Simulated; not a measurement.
# C36 slab, KC36 slab: single point and relaxing the atoms, part 2 of 2

Aim: for C36 slab, KC36 slab, 9 runs in a chain (single point and relaxing the atoms).

DFT PBE+D3(BJ), scalar-relativistic, plane waves, PAW, and further levels as typed in the inputs. Earlier steps stand in the parts before.

**7. Relaxing the atoms: PBE+D3(BJ)**

The input, input.yaml:

```yaml
crystal:
  lattice:
    - [7.38, 0.0, 0.0]
    - [-3.69, 6.3912674799, 0.0]
    - [0.0, 0.0, 23.35]
  atoms:
    - { symbol: C, position: [0.0, 0.0, 0.5717344754] }
    - { symbol: C, position: [0.1111111111, 0.2222222222, 0.5717344754] }
    - { symbol: C, position: [0.0, 0.0, 0.4282655246] }
    - { symbol: C, position: [0.2222222222, 0.1111111111, 0.4282655246] }
    - { symbol: C, position: [0.0, 0.3333333333, 0.5717344754] }
    - { symbol: C, position: [0.1111111111, 0.5555555556, 0.5717344754] }
    - { symbol: C, position: [0.0, 0.3333333333, 0.4282655246] }
    - { symbol: C, position: [0.2222222222, 0.4444444444, 0.4282655246] }
    - { symbol: C, position: [0.0, 0.6666666667, 0.5717344754] }
    - { symbol: C, position: [0.1111111111, 0.8888888889, 0.5717344754] }
    - { symbol: C, position: [0.0, 0.6666666667, 0.4282655246] }
    - { symbol: C, position: [0.2222222222, 0.7777777778, 0.4282655246] }
    - { symbol: C, position: [0.3333333333, 0.0, 0.5717344754] }
    - { symbol: C, position: [0.4444444444, 0.2222222222, 0.5717344754] }
    - { symbol: C, position: [0.3333333333, 0.0, 0.4282655246] }
    - { symbol: C, position: [0.5555555556, 0.1111111111, 0.4282655246] }
    - { symbol: C, position: [0.3333333333, 0.3333333333, 0.5717344754] }
    - { symbol: C, position: [0.4444444444, 0.5555555556, 0.5717344754] }
    - { symbol: C, position: [0.3333333333, 0.3333333333, 0.4282655246] }
    - { symbol: C, position: [0.5555555556, 0.4444444444, 0.4282655246] }
    - { symbol: C, position: [0.3333333333, 0.6666666667, 0.5717344754] }
    - { symbol: C, position: [0.4444444444, 0.8888888889, 0.5717344754] }
    - { symbol: C, position: [0.3333333333, 0.6666666667, 0.4282655246] }
    - { symbol: C, position: [0.5555555556, 0.7777777778, 0.4282655246] }
    - { symbol: C, position: [0.6666666667, 0.0, 0.5717344754] }
    - { symbol: C, position: [0.7777777778, 0.2222222222, 0.5717344754] }
    - { symbol: C, position: [0.6666666667, 0.0, 0.4282655246] }
    - { symbol: C, position: [0.8888888889, 0.1111111111, 0.4282655246] }
    - { symbol: C, position: [0.6666666667, 0.3333333333, 0.5717344754] }
    - { symbol: C, position: [0.7777777778, 0.5555555556, 0.5717344754] }
    - { symbol: C, position: [0.6666666667, 0.3333333333, 0.4282655246] }
    - { symbol: C, position: [0.8888888889, 0.4444444444, 0.4282655246] }
    - { symbol: C, position: [0.6666666667, 0.6666666667, 0.5717344754] }
    - { symbol: C, position: [0.7777777778, 0.8888888889, 0.5717344754] }
    - { symbol: C, position: [0.6666666667, 0.6666666667, 0.4282655246] }
    - { symbol: C, position: [0.8888888889, 0.7777777778, 0.4282655246] }
    - { symbol: K, position: [0.3888888889, 0.4444444444, 0.6852248394] }
scf:
  occupations: { method: gaussian, width: 0.05 }
output:
  forces: true
hamiltonian:
  xc: pbe
  dispersion: d3bj
kpoints:
  mp_grid: { grid: [6, 6, 1] }
efield:
  axis: 3
  dipole_correction: true
relax:
  f_tol: 0.005
  max_steps: 80
  constraints:
    - { sites: [2, 3, 6, 7, 10, 11, 14, 15, 18, 19, 22, 23, 26, 27, 30, 31, 34, 35] }
    - { site: 36, fix: xy }
  escape_saddle: false
```

Run with:

```console
dft run input.yaml --threads 8 --pin off --max-ram 14336MiB --backend cpu --events-out ev --progress --plain --runs-dir out
```

Log, shortened:

```text
Warning: RAYON_NUM_THREADS=8 ignored (pool sized by the plan → 8); use --threads N
[...]
Pseudopotentials: kind: paw
Pseudopotential: C, paw, valence charge 4, recommended cutoff 420 eV (normal), C.paw
Pseudopotential: K, paw, valence charge 9, recommended cutoff 420 eV (normal), K.paw
Functional definition: PBE
[...]
Crystal: 37 atoms, lattice volume = 1101.362 Å³
Basis set: ecut = 420 eV, 21619 PW (Γ), exchange–correlation on 100×100×320 points (8 copies of the dense FFT grid, shifted against one another)
Bands: 114, of which v1, the nominal top of the filled ones, is band 77 counted from 1 (76 counted from 0)
Symmetry: 2 space group operations
Space group: Cm (ITA 8), of the structure as read, at distance tolerance 1.0e-4 Å
k-points: 13 of 36 (time reversal used)
[...]
SCF iter   1: F=—  HF=-10575.578480 eV  |F-HF|=—  |Δ(HF+E_count)|=         —  Δρ=2.13e-3  dr2=3.29e-1  ethr=1.77e-3  p=0.594 e·Å  D=9.76e-2 V/Å  ΔV_dip=-2.28 eV  dr2_dipole=7.20e-2  V_vac-E_F(+/−)=1.72/4.00 eV  ⟨swp⟩=13.2  Hψ=10218  notcnv=0  defer=254
[...]
WARN: efield: at this solve's end the planar-averaged density reaches 1.46e-5 e/Å³ inside the ramp window [0.9639, 0.1496] (bound 1e-5 e/Å³); the window's nearer edge stands 6.51 Å from this solve's nearest atom along the axis. Its work functions, free energy, forces, stress, dipole, [...]
    - { symbol: C, position: [0.5555555555666667, 0.7777777778, 0.42826552460000006] }
    - { symbol: C, position: [0.6669823093747179, 0.0006312854161021885, 0.5740765506084472] }
    - { symbol: C, position: [0.7780397432733677, 0.22274615321340213, 0.5741881437425355] }
    - { symbol: C, position: [0.6666666666666669, 0.0, 0.42826552460000006] }
    - { symbol: C, position: [0.8888888888666667, 0.11111111110000002, 0.42826552460000006] }
    - { symbol: C, position: [0.6671350156868381, 0.33390788583292175, 0.5739954452173051] }
    - { symbol: C, position: [0.7783034519572549, 0.5562498618286267, 0.5740250738929873] }
    - { symbol: C, position: [0.6666666666666665, 0.33333333330000003, 0.42826552460000006] }
    - { symbol: C, position: [0.8888888888666666, 0.4444444444000001, 0.42826552460000006] }
    - { symbol: C, position: [0.6673083258178272, 0.667520045828678, 0.5737296690119295] }
    - { symbol: C, position: [0.7781833306509474, 0.8897220263630168, 0.5741035238918082] }
    - { symbol: C, position: [0.6666666667166665, 0.6666666667, 0.42826552460000006] }
    - { symbol: C, position: [0.8888888889166666, 0.7777777778, 0.42826552460000006] }
    - { symbol: K, position: [0.3888888888666667, 0.4444444444000001, 0.6975740419203449] }
```

It took 3.4 min on 8 threads of Intel Xeon at 2.50GHz (Skylake/Cascade Lake), shared host; peak memory 4.5 GiB.

The steps of the relaxation:

```csv
step,E - E(step 1) (eV/cell),largest force component (eV/Å)
1,0.0000,0.4948
2,-0.0511,0.0666
3,-0.0539,0.0285
4,-0.0546,0.0122
5,-0.0544,0.0510
6,-0.0547,0.0068
7,-0.0548,0.0006
```

Step 1 is the start. Step 5 was tried and not accepted.

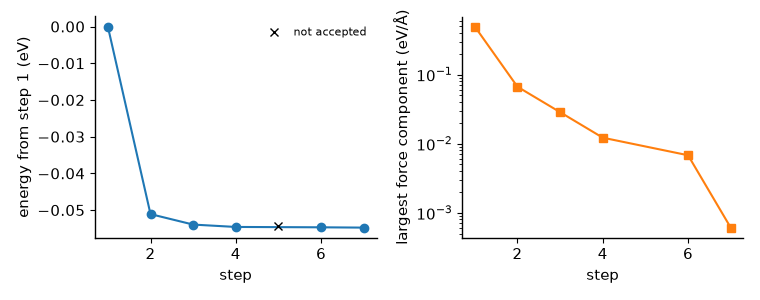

Energy and largest force along the relaxation.

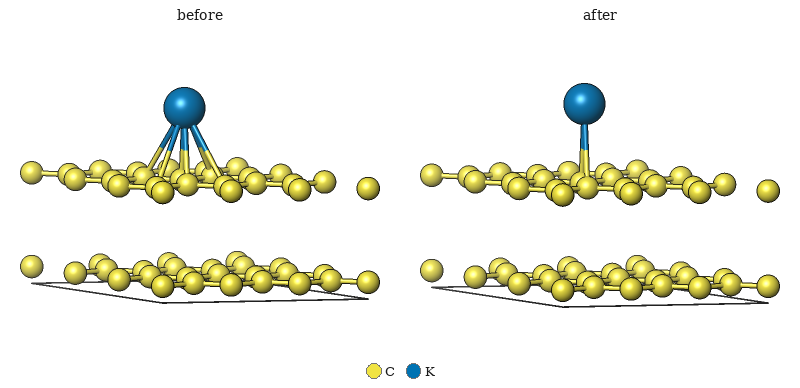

The structure before (left) and after (right) the relaxation, drawn at the same scale.

**8. Single point: PBE**

It takes the final geometry of step 7.

The input, input.yaml:

```yaml
crystal:
  lattice:
    - [7.38, 0.0, 0.0]
    - [-3.69, 6.3912674799, 0.0]
    - [0.0, 0.0, 23.35]
  atoms:
    - { symbol: C, position: [0.0002259338, 0.0004248754, 0.5740856615] }
    - { symbol: C, position: [0.1111144896, 0.2226399566, 0.5737608191] }
    - { symbol: C, position: [0.0, 0.0, 0.4282655246] }
    - { symbol: C, position: [0.2222222222, 0.1111111111, 0.4282655246] }
    - { symbol: C, position: [0.0001062035, 0.3339078858, 0.5739954452] }
    - { symbol: C, position: [0.1112797432, 0.5562498618, 0.5740250739] }
    - { symbol: C, position: [0.0, 0.3333333333, 0.4282655246] }
    - { symbol: C, position: [0.2222222222, 0.4444444444, 0.4282655246] }
    - { symbol: C, position: [0.0003714976, 0.6674096618, 0.574177589] }
    - { symbol: C, position: [0.1114265515, 0.8895197696, 0.5741129114] }
    - { symbol: C, position: [0.0, 0.6666666667, 0.4282655246] }
    - { symbol: C, position: [0.2222222222, 0.7777777778, 0.4282655246] }
    - { symbol: C, position: [0.333532275, 0.0004248754, 0.5740856615] }
    - { symbol: C, position: [0.4448588003, 0.2226399566, 0.5737608191] }
    - { symbol: C, position: [0.3333333333, 0.0, 0.4282655246] }
    - { symbol: C, position: [0.5555555556, 0.1111111111, 0.4282655246] }
    - { symbol: C, position: [0.3335354517, 0.3337375701, 0.5731103499] }
    - { symbol: C, position: [0.4448718453, 0.5564103572, 0.573146641] }
    - { symbol: C, position: [0.3333333333, 0.3333333333, 0.4282655246] }
    - { symbol: C, position: [0.5555555556, 0.4444444444, 0.4282655246] }
    - { symbol: C, position: [0.3335450533, 0.6675200458, 0.573729669] }
    - { symbol: C, position: [0.444872029, 0.8897220264, 0.5741035239] }
    - { symbol: C, position: [0.3333333333, 0.6666666667, 0.4282655246] }
    - { symbol: C, position: [0.5555555556, 0.7777777778, 0.4282655246] }
    - { symbol: C, position: [0.6669823094, 0.0006312854, 0.5740765506] }
    - { symbol: C, position: [0.7780397433, 0.2227461532, 0.5741881437] }
    - { symbol: C, position: [0.6666666667, 0.0, 0.4282655246] }
    - { symbol: C, position: [0.8888888889, 0.1111111111, 0.4282655246] }
    - { symbol: C, position: [0.6671350157, 0.3339078858, 0.5739954452] }
    - { symbol: C, position: [0.778303452, 0.5562498618, 0.5740250739] }
    - { symbol: C, position: [0.6666666667, 0.3333333333, 0.4282655246] }
    - { symbol: C, position: [0.8888888889, 0.4444444444, 0.4282655246] }
    - { symbol: C, position: [0.6673083258, 0.6675200458, 0.573729669] }
    - { symbol: C, position: [0.7781833307, 0.8897220264, 0.5741035239] }
    - { symbol: C, position: [0.6666666667, 0.6666666667, 0.4282655246] }
    - { symbol: C, position: [0.8888888889, 0.7777777778, 0.4282655246] }
    - { symbol: K, position: [0.3888888889, 0.4444444444, 0.6975740419] }
scf:
  occupations: { method: gaussian, width: 0.05 }
output:
  forces: true
hamiltonian:
  xc: pbe
kpoints:
  mp_grid: { grid: [6, 6, 1] }
efield:
  axis: 3
  dipole_correction: true
```

Run with:

```console
dft run input.yaml --threads 8 --pin off --max-ram 14336MiB --backend cpu --events-out ev --progress --plain --runs-dir out
```

Log, shortened:

```text
[...]
SCF converged after 13 iterations
Free energy (F): -10571.296455 eV
[...]
E sigma→0 (E₀):  -10571.290167 eV
Entropy (-TS):   -0.012577 eV (-0.340 meV/atom)
Fermi energy:    0.444453 eV
Dipole field:    D = 0.083669 V/Å  (p = 0.509250 e·Å, saw-weighted, corrected)
Work function:   Φ+ = 2.0998 eV   Φ− = 4.0538 eV
Levels:          The Fermi level and band energies are counted from a zero that moves with the ramp; work functions are not
Vacuum region:   at the solve's end the planar-averaged density reaches 1.37e-5 e/Å³ inside the ramp window [0.9701, 0.1557] (bound 1e-5 e/Å³)
[...]
--- Forces (eV/Å), atoms counted from 1 ---
  atom   1  C     -0.00541554    -0.00460495     0.04521858
  atom   2  C      0.00086426     0.00795512     0.07805805
  atom   3  C      0.00010108    -0.00028753    -0.04529393
  atom   4  C     -0.00000000    -0.00225986    -0.04767302
  atom   5  C     -0.00748698    -0.00043305     0.06001858
  atom   6  C     -0.00756624     0.00076855     0.06037808
  atom   7  C     -0.00177662    -0.00052814    -0.04468621
  atom   8  C      0.00027355    -0.00013075    -0.04815696
[...]
```

Run time: 52 s. Hardware: 8 threads of Intel Xeon at 2.50GHz (Skylake/Cascade Lake), shared host; peak memory 4.4 GiB.

**9. Single point: LDA**

It takes the final geometry of step 7.

Edit input.yaml of step 8 so:

```diff
@@ -48,3 +48,3 @@
 hamiltonian:
-  xc: pbe
+  xc: lda
 kpoints:
```

Run with:

```console
dft run input.yaml --threads 8 --pin off --max-ram 14336MiB --backend cpu --events-out ev --progress --plain --runs-dir out
```

Log, shortened:

```text
Warning: RAYON_NUM_THREADS=8 ignored (pool sized by the plan → 8); use --threads N
[...]
Pseudopotentials: kind: paw
Pseudopotential: C, paw, valence charge 4, recommended cutoff 420 eV (normal), C.paw
Pseudopotential: K, paw, valence charge 9, recommended cutoff 420 eV (normal), K.paw
Functional definition: SPW92
[...]
Crystal: 37 atoms, lattice volume = 1101.362 Å³
Basis set: ecut = 420 eV, 21619 PW (Γ)
Bands: 114, of which v1, the nominal top of the filled ones, is band 77 counted from 1 (76 counted from 0)
Symmetry: 2 space group operations
Space group: Cm (ITA 8), of the structure as read, at distance tolerance 1.0e-4 Å
k-points: 13 of 36 (time reversal used)
[...]
SCF iter   1: F=—  HF=-10243.111075 eV  |F-HF|=—  |Δ(HF+E_count)|=         —  Δρ=3.93e-3  dr2=3.89e-1  ethr=1.77e-3  p=0.649 e·Å  D=1.07e-1 V/Å  ΔV_dip=-2.49 eV  dr2_dipole=7.24e-2  V_vac-E_F(+/−)=1.82/4.31 eV  ⟨swp⟩=14.1  Hψ=10924  notcnv=0  defer=241
[...]
WARN: efield: at this solve's end the planar-averaged density reaches 1.14e-5 e/Å³ inside the ramp window [0.9701, 0.1557] (bound 1e-5 e/Å³); the window's nearer edge stands 6.36 Å from this solve's nearest atom along the axis. Its work functions, free energy, forces, stress, dipole, [...]
SCF converged after 11 iterations
Free energy (F): -10243.064361 eV
[...]
E sigma→0 (E₀):  -10243.058206 eV
Entropy (-TS):   -0.012311 eV (-0.333 meV/atom)
Fermi energy:    0.237000 eV
Dipole field:    D = 0.094961 V/Å  (p = 0.577981 e·Å, saw-weighted, corrected)
Work function:   Φ+ = 2.1323 eV   Φ− = 4.3499 eV
Levels:          The Fermi level and band energies are counted from a zero that moves with the ramp; work functions are not
Vacuum region:   at the solve's end the planar-averaged density reaches 1.14e-5 e/Å³ inside the ramp window [0.9701, 0.1557] (bound 1e-5 e/Å³)
[...]
--- Forces (eV/Å), atoms counted from 1 ---
  atom   1  C     -0.00603295    -0.00705635    -0.01047282
  atom   2  C      0.00399436     0.01232827     0.04613040
  atom   3  C      0.00013608    -0.00028289     0.01339423
  atom   4  C     -0.00000000    -0.00251720     0.00979179
  atom   5  C     -0.00829088    -0.00215179     0.01089618
  atom   6  C     -0.00810049     0.00264510     0.01270477
  atom   7  C     -0.00191492    -0.00057625     0.01416204
  atom   8  C      0.00048570    -0.00022535     0.00955563
[...]
```

Wall time 50 s (8 threads of Intel Xeon at 2.50GHz (Skylake/Cascade Lake), shared host); peak memory 4.3 GiB.

**10. Single point: r2SCAN+rVV10**

It takes the final geometry of step 7.

Edit input.yaml of step 9 so:

```diff
@@ -48,3 +48,4 @@
 hamiltonian:
-  xc: lda
+  xc: r2scan
+  dispersion: rvv10
 kpoints:
```

Run with:

```console
dft run input.yaml --threads 8 --pin off --max-ram 14336MiB --backend cpu --events-out ev --progress --plain --runs-dir out
```

Log, shortened:

```text
Warning: RAYON_NUM_THREADS=8 ignored (pool sized by the plan → 8); use --threads N
[...]
Pseudopotentials: kind: paw
Pseudopotential: C, paw, valence charge 4, recommended cutoff 500 eV (meta_gga), C.paw
Pseudopotential: K, paw, valence charge 9, recommended cutoff 500 eV (meta_gga), K.paw
Functional definition: r2SCAN+rVV10
[...]
Crystal: 37 atoms, lattice volume = 1101.362 Å³
Basis set: ecut = 500 eV, 28063 PW (Γ), exchange–correlation on 256×256×768 points (64 copies of the dense FFT grid, shifted against one another)
Bands: 114, of which v1, the nominal top of the filled ones, is band 77 counted from 1 (76 counted from 0)
Symmetry: 2 space group operations
Space group: Cm (ITA 8), of the structure as read, at distance tolerance 1.0e-4 Å
k-points: 13 of 36 (time reversal used)
[...]
rVV10 density: all electrons in the spheres
[...]
WARN: efield: at this solve's end the planar-averaged density reaches 1.78e-5 e/Å³ inside the ramp window [0.9701, 0.1557] (bound 1e-5 e/Å³); the window's nearer edge stands 6.36 Å from this solve's nearest atom along the axis. Its work functions, free energy, forces, stress, dipole, [...]
SCF converged after 14 iterations
Free energy (F): -10594.459664 eV
[...]
E sigma→0 (E₀):  -10594.453559 eV
Entropy (-TS):   -0.012209 eV (-0.330 meV/atom)
Fermi energy:    0.443594 eV
Dipole field:    D = 0.083304 V/Å  (p = 0.507029 e·Å, saw-weighted, corrected)
Work function:   Φ+ = 2.1297 eV   Φ− = 4.0754 eV
Levels:          The Fermi level and band energies are counted from a zero that moves with the ramp; work functions are not
Vacuum region:   at the solve's end the planar-averaged density reaches 1.78e-5 e/Å³ inside the ramp window [0.9701, 0.1557] (bound 1e-5 e/Å³)
[...]
--- Forces (eV/Å), atoms counted from 1 ---
  atom   1  C     -0.00524907    -0.01072042     0.00118006
  atom   2  C      0.00934076     0.01663809     0.03781669
  atom   3  C      0.00009544    -0.00010190     0.00450061
  atom   4  C     -0.00000000    -0.00216442     0.01033415
  atom   5  C     -0.00974797    -0.00429093     0.02014055
  atom   6  C     -0.00933819     0.00473875     0.01277501
  atom   7  C     -0.00179693    -0.00048776     0.00530226
  atom   8  C      0.00071265    -0.00040955     0.00995420
[...]
```

It took 4.4 min on 8 threads of Intel Xeon at 2.50GHz (Skylake/Cascade Lake), shared host; peak memory 7.8 GiB.

**11. The runs side by side**

What follows sums up all 2 parts.

```
step     system         level  energy above the lowest (eV)  gap on the mesh (eV)     time
   2   C36 slab    PBE+D3(BJ)                           n/a                   n/a     26 s
   3  KC36 slab    PBE+D3(BJ)                         0.000                   n/a  1.8 min
   4  KC36 slab           PBE                         0.000                   n/a     39 s
   5  KC36 slab           LDA                         0.000                   n/a     33 s
   6  KC36 slab  r2SCAN+rVV10                         0.000                   n/a  2.7 min
   7  KC36 slab    PBE+D3(BJ)                         0.057                   n/a  3.4 min
   8  KC36 slab           PBE                         0.064                   n/a     52 s
   9  KC36 slab           LDA                         0.134                   n/a     50 s
  10  KC36 slab  r2SCAN+rVV10                         0.099                   n/a  4.4 min
```

Energies compare only among runs of one formula, size, charge, level and basis; each such set counts from its lowest member.

**Reading.** The rows set the runs side by side; convergence of the settings was not tested in this session.
